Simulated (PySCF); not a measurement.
# Run report: C3H6OS2, NMR shielding calculation

System: C3H6OS2.
Method: GIAO PBE0/pcSseg-1 NMR shielding, non-relativistic, gas phase (PySCF 2.14.0).

The geometry comes from this level: GFN2-xTB, coordinate held. Figures and captions count atoms from 1; the log counts them from 0 in places.

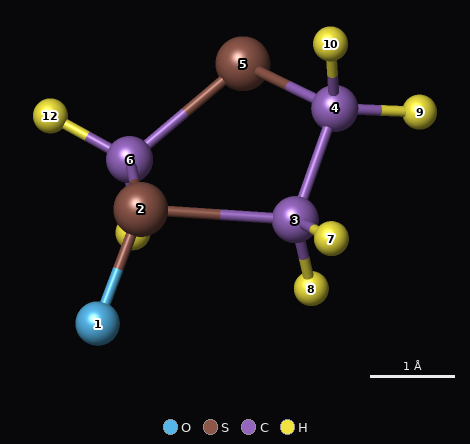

The input geometry (ball-and-stick view, seen at a tilt; atoms are numbered from 1 in the order of the input).

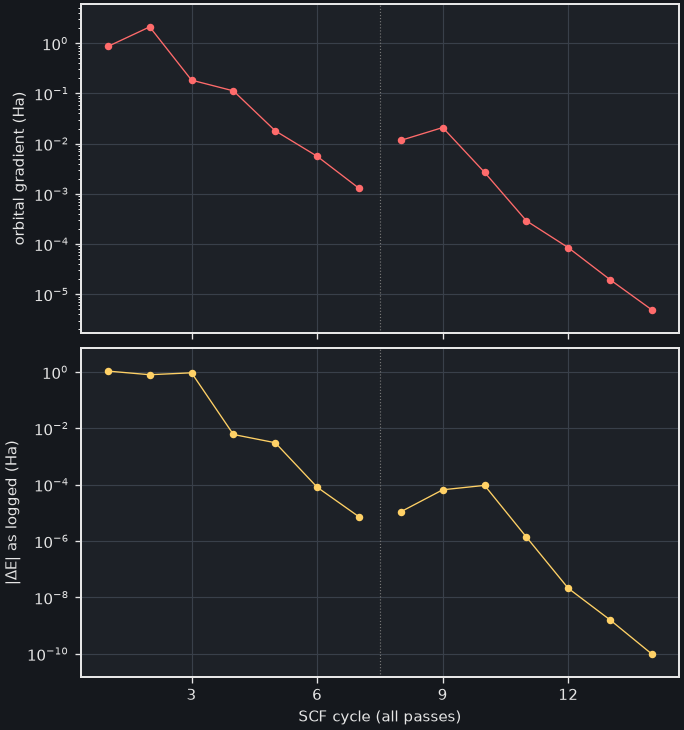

Convergence of the self-consistent field: orbital gradient and size of the energy change against the SCF cycle. The dotted line marks the change from a coarse to the final integration grid. The first 7 cycles use a coarse grid, the final grid takes over at cycle 8, and the field converges after 14 cycles in all.

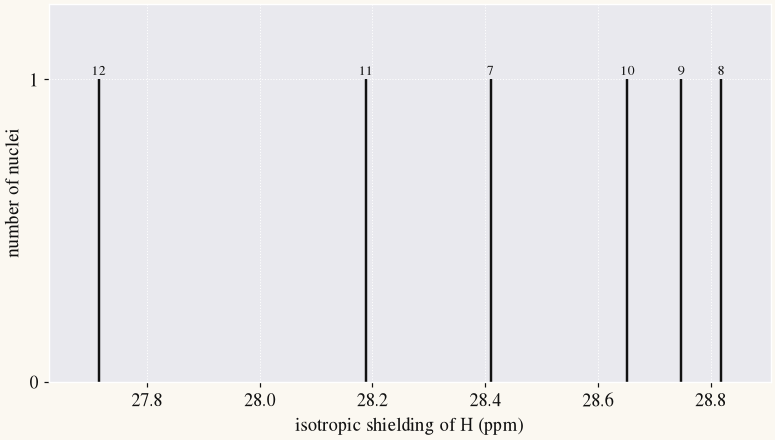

Isotropic shieldings of the hydrogen nuclei in this fixed geometry, labelled by atom number; shielding grows to the right, so chemical shift grows to the left. The least shielded is H12 (27.7 ppm), the most shielded H8 (28.8 ppm).

These pictures come from the run below.

**The input**
```
{"job": {"kind": "nmr", "xc": "PBE0", "basis": "pcSseg-1", "every": 2, "pop": false}, "charge": 0, "multiplicity": 1}
O      1.154772     2.183321     0.617518
S      0.520061     0.929496     1.002376
C     -0.874910     0.644716    -0.192768
C     -1.177142    -0.827524    -0.170051
S      0.400187    -1.772588    -0.269515
C      1.498131    -0.401338     0.152289
H     -1.728261     1.236175     0.135100
H     -0.536936     0.996896    -1.166517
H     -1.789017    -1.142470    -1.014137
H     -1.668933    -1.118644     0.758373
H      1.947784     0.037241    -0.737948
H      2.272360    -0.763970     0.824035
```

The first line tells a small driver script what to run in PySCF; the rest is the geometry in Å.

Launch command:
```bash
OMP_NUM_THREADS=1 python <driver script> task.json out
```

**What the program printed**
```
coarse grid: 11312 points
cycle   1  E = -988.7278017091  dE =  1.068e+00  |g| = 8.612e-01  |ddm| = 3.439e+00
cycle   2  E = -987.9353997848  dE =  7.924e-01  |g| = 2.116e+00  |ddm| = 3.825e+00
cycle   3  E = -988.8631240251  dE = -9.277e-01  |g| = 1.840e-01  |ddm| = 3.273e+00
cycle   4  E = -988.8691279776  dE = -6.004e-03  |g| = 1.125e-01  |ddm| = 3.329e-01
cycle   5  E = -988.8721909052  dE = -3.063e-03  |g| = 1.800e-02  |ddm| = 1.303e-01
cycle   6  E = -988.8722719052  dE = -8.100e-05  |g| = 5.607e-03  |ddm| = 3.183e-02
cycle   7  E = -988.8722791231  dE = -7.218e-06  |g| = 1.290e-03  |ddm| = 7.803e-03
final grid: 100560 points
cycle   8  E = -988.9235513583  dE = -1.089e-05  |g| = 1.163e-02  |ddm| = 2.597e-02
cycle   9  E = -988.9234857676  dE =  6.559e-05  |g| = 2.094e-02  |ddm| = 3.226e-02
cycle  10  E = -988.9235796186  dE = -9.385e-05  |g| = 2.677e-03  |ddm| = 2.302e-02
cycle  11  E = -988.9235809888  dE = -1.370e-06  |g| = 2.899e-04  |ddm| = 2.439e-03
cycle  12  E = -988.9235810097  dE = -2.087e-08  |g| = 8.476e-05  |ddm| = 4.015e-04
cycle  13  E = -988.9235810112  dE = -1.576e-09  |g| = 1.948e-05  |ddm| = 1.068e-04
cycle  14  E = -988.9235810113  dE = -9.618e-11  |g| = 4.864e-06  |ddm| = 3.644e-05
converged SCF energy = -988.9235810113

GIAO shielding tensors (ppm)
atom      isotropic    diamagn.    paramagn.     s11        s22        s33       span
  0 O      252.221     394.207    -141.987     33.222    295.122    428.318    395.097
  1 S      126.072    1051.068    -924.995    -30.556     96.966    311.807    342.363
  2 C      123.861     252.944    -129.084     86.620    121.790    163.172     76.553
  3 C      157.786     250.045     -92.259    126.727    167.140    179.492     52.765
  4 S      537.176    1054.471    -517.295    293.535    514.688    803.307    509.772
  5 C      127.963     255.721    -127.758     84.466    129.575    169.848     85.382
  6 H       28.410      29.964      -1.554     25.120     26.679     33.431      8.311
  7 H       28.819      30.983      -2.164     26.053     27.252     33.151      7.098
  8 H       28.747      28.854      -0.107     23.366     26.325     36.550     13.184
  9 H       28.652      29.356      -0.704     23.263     26.615     36.079     12.816
 10 H       28.188      30.760      -2.572     23.545     26.811     34.209     10.664
 11 H       27.714      29.649      -1.935     24.039     26.063     33.040      9.000
```

**Summary**

| quantity | value |
| --- | --- |
| outcome | converged |
| total energy | −988.923581 hartree |
| HOMO | −6.84 eV |
| LUMO | −0.15 eV |
| dipole moment | 2.69 D |
| isotropic shielding, O | 252.2 ppm |
| isotropic shielding, S | 126.1 to 537.2 ppm |
| isotropic shielding, C | 123.9 to 157.8 ppm |
| isotropic shielding, H | 27.7 to 28.8 ppm |
| hardware | 1 CPU thread, shared host |
| wall time | 23 s |
| peak memory | 0.78 GiB |

Hardware used: one thread of Arm Neoverse N1. The machine was shared with other jobs.
